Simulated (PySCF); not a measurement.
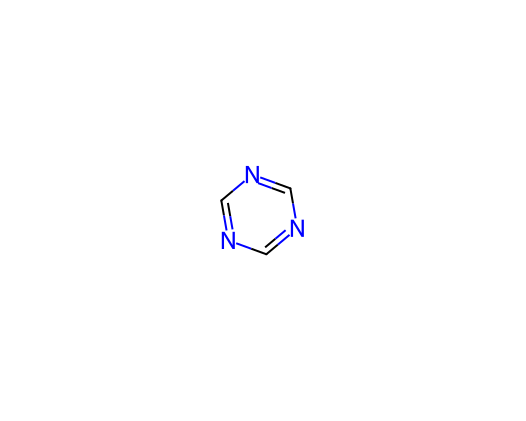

Simulated data, not a measurement (program: PySCF).

Skeletal drawing of a molecule.

### Transcribe the drawing into SMILES.

c1ncncn1

### Give the formula, hydrogens included.

C3H3N3.

### An optimisation with PBE0-D3(BJ)/def2-SVP gave a structure of which point group?

D3h.

The PBE0-D3(BJ)/def2-SVP geometry optimisation behind this (9 atoms in its input) needed 20 s of wall time on one thread (processor not recorded).
